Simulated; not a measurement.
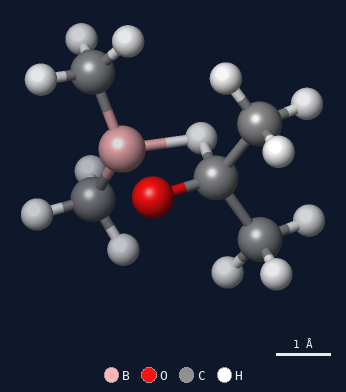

This is the input geometry for a saddle-point search of C5H13BO (coarse preliminary run). The picture is a ball-and-stick view, seen at a tilt.

The reaction that was planned forms B1–H6 and breaks B1–O2, C3–H6 (atoms numbered from 1 in input order).

All numbers below come from an electronic-structure code, RKS PBE0-D4/def2-SVP.

Input
```yaml
crystal:
  periodic: [false, false, false]
  atoms:
    - {symbol: B, position_ang: [0.844170, -0.367500, 0.541560]}
    - {symbol: O, position_ang: [0.767636, 0.285379, -1.071286]}
    - {symbol: C, position_ang: [-0.522668, 0.376999, -0.717510]}
    - {symbol: C, position_ang: [-1.464433, -0.539988, -1.475103]}
    - {symbol: C, position_ang: [-1.041825, 1.791694, -0.540141]}
    - {symbol: H, position_ang: [-0.650783, -0.120756, 0.578179]}
    - {symbol: C, position_ang: [1.462389, 0.643212, 1.575770]}
    - {symbol: C, position_ang: [0.996057, -1.932705, 0.556748]}
    - {symbol: H, position_ang: [-2.494295, -0.492254, -1.092007]}
    - {symbol: H, position_ang: [-1.462270, -0.212421, -2.527128]}
    - {symbol: H, position_ang: [-1.107917, -1.577467, -1.449614]}
    - {symbol: H, position_ang: [-0.359203, 2.381451, 0.084662]}
    - {symbol: H, position_ang: [-2.055249, 1.817643, -0.113349]}
    - {symbol: H, position_ang: [-1.067349, 2.259379, -1.537657]}
    - {symbol: H, position_ang: [1.048790, 1.660238, 1.518883]}
    - {symbol: H, position_ang: [1.353743, 0.281065, 2.610974]}
    - {symbol: H, position_ang: [2.543432, 0.723563, 1.366258]}
    - {symbol: H, position_ang: [2.064143, -2.167132, 0.403439]}
    - {symbol: H, position_ang: [0.706897, -2.366666, 1.527748]}
    - {symbol: H, position_ang: [0.438734, -2.443735, -0.240225]}
basis:
  gaussian: {orbitals: def2-SVP}
hamiltonian: {xc: pbe0, dispersion: d4}
saddle:
  f_tol: 0.04
  max_steps: 70
  order_check: false
  mode_guess:
    - [-0.9424, -0.2121, 0.9502]
    - [-0.0439, 0.3749, -0.9260]
    - [0.0919, 0.3571, -0.9295]
    - [0.0000, 0.0000, 0.0000]
    - [0.0000, 0.0000, 0.0000]
    - [0.8945, -0.5199, 0.9054]
    - [0.0000, 0.0000, 0.0000]
    - [0.0000, 0.0000, 0.0000]
    - [0.0000, 0.0000, 0.0000]
    - [0.0000, 0.0000, 0.0000]
    - [0.0000, 0.0000, 0.0000]
    - [0.0000, 0.0000, 0.0000]
    - [0.0000, 0.0000, 0.0000]
    - [0.0000, 0.0000, 0.0000]
    - [0.0000, 0.0000, 0.0000]
    - [0.0000, 0.0000, 0.0000]
    - [0.0000, 0.0000, 0.0000]
    - [0.0000, 0.0000, 0.0000]
    - [0.0000, 0.0000, 0.0000]
    - [0.0000, 0.0000, 0.0000]
```

### Predict the outcome.

The search converged after 20 steps with a largest force component of 0.0048 eV/Å and a curvature of −1.21 eV/Å² along the mode that it followed. The largest move after the best rigid fit is that of H6, 0.43 Å. Largest moves by element: H 0.43 Å, B 0.38 Å, C 0.28 Å, O 0.16 Å. Near-neighbour distances that change, for instance: C3–H6 1.394 → 2.110 Å, B1–H6 1.516 → 1.245 Å, B1–C3 2.002 → 2.266 Å, B1–O2 1.742 → 1.852 Å. Among the angles between lasting bonds that change: C7–B1–C8 126.5° → 120.8°, O2–C3–C4 115.1° → 120.7°, B1–C8–H18 107.7° → 111.7°. The run took about 90 s of wall time on a shared GPU.

The structure at the end:

```xyz
20

B     0.5688   -0.4201    0.7944
O     0.7031    0.2465   -0.9288
C    -0.5133    0.4843   -0.9799
C    -1.4590   -0.5003   -1.5984
C    -1.0416    1.8485   -0.6549
H    -0.6539   -0.2802    0.9814
C     1.4641    0.5985    1.6206
C     1.0196   -1.9310    0.6051
H    -2.4489   -0.4776   -1.1236
H    -1.5866   -0.2089   -2.6556
H    -1.0323   -1.5095   -1.5692
H    -0.3211    2.4011   -0.0410
H    -2.0227    1.8025   -0.1636
H    -1.1713    2.3862   -1.6103
H     1.1095    1.6408    1.5998
H     1.4563    0.2845    2.6796
H     2.5130    0.5878    1.2829
H     2.0565   -2.0047    0.2396
H     0.9819   -2.4285    1.5906
H     0.3780   -2.5200   -0.0687
```

The end point in the same view:

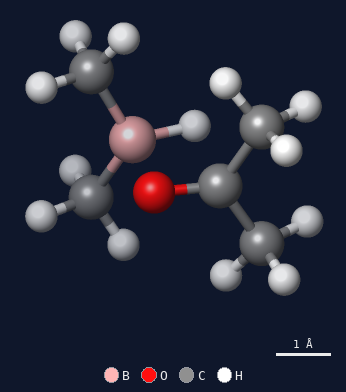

Hardware: one NVIDIA H100 GPU, with 2 threads (processor not recorded). The GPU was shared, and the program was a development build.
